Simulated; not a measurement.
# Pair distributions of amorphous 68HfO₂–32Y₂O₃ (mol %)

Amorphous 68HfO₂–32Y₂O₃ (mol %) at 7.02 g/cm³. 91 atoms were held at 5000 K as a melt, then quenched to 300 K at 50 K/ps, with the pair potential of Pedone and co-workers (2006); then Hf took the place of Zr and Y took the place of Er. After that cell and atoms were relaxed with PBE, which took the density from 6.62 to 7.02 g/cm³. g(r) compares the number of pairs at each distance with that of a uniform spread of atoms; distances are smeared by 0.09 Å.

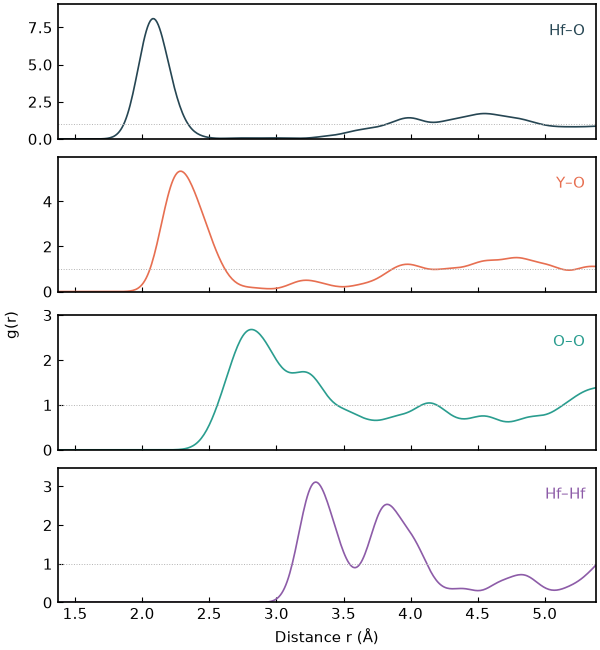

## Read from the plot

1. Whose first peak comes first?
2. How many O neighbours has a Hf atom, and does the number depend on a cutoff?

## Answers

1. Hf–O, at 2.08 Å.
2. The Hf–O bonds average 2.11 Å, with a spread of 0.08 Å. Any cutoff between 2.43 and 2.72 Å counts the same neighbours: 5.94 for each Hf atom on average.

Unless a measurement is named, the values are calculated.

Measured cost: 5.1 min on 4 threads of Intel Xeon at 2.80GHz (Skylake/Cascade Lake), shared host (cell relaxation, PBE, Y16Hf17O58, 91 atoms, k-mesh 1×1×1, cutoff 420 eV).
